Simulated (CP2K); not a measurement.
# 3-cyanopyridine: bond lengths and angles

3-cyanopyridine (C₆H₄N₂), its geometry optimised with PBE in CP2K. Hydrogen atoms carry no label.

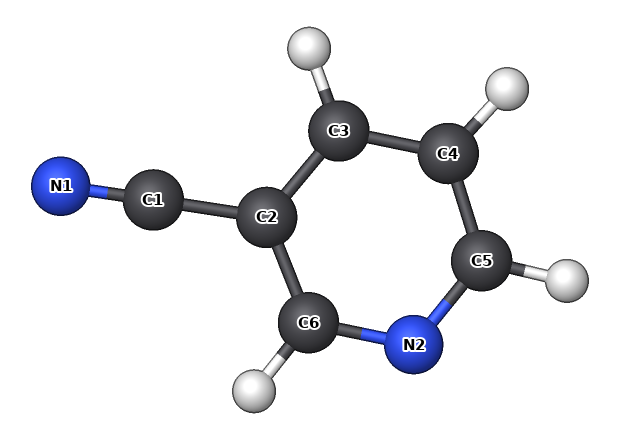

All atoms other than hydrogen lie in one plane, to within 0.01 Å. Among the bonds without hydrogen the shortest is an N–C bond with 1.167 Å, the longest a C–C bond with 1.429 Å.

| bond | length (Å) |
| --- | --- |
| N1–C1 | 1.167 |
| C1–C2 | 1.429 |
| C2–C3 | 1.405 |
| C2–C6 | 1.411 |
| C3–C4 | 1.391 |
| C4–C5 | 1.398 |
| C5–N2 | 1.346 |
| N2–C6 | 1.338 |

| angle | degrees |
| --- | --- |
| N1–C1–C2 | 179.6 |
| C1–C2–C3 | 121.2 |
| C1–C2–C6 | 120.4 |
| C3–C2–C6 | 118.4 |
| C2–C3–C4 | 118.3 |
| C3–C4–C5 | 118.8 |
| C4–C5–N2 | 123.7 |
| C5–N2–C6 | 117.4 |
| C2–C6–N2 | 123.3 |

Run time: 6.9 min on 2 threads of Arm Neoverse V2, shared host (CP2K, relaxation, PBE, C6H4N2, 12 atoms, basis TZV2P-MOLOPT).
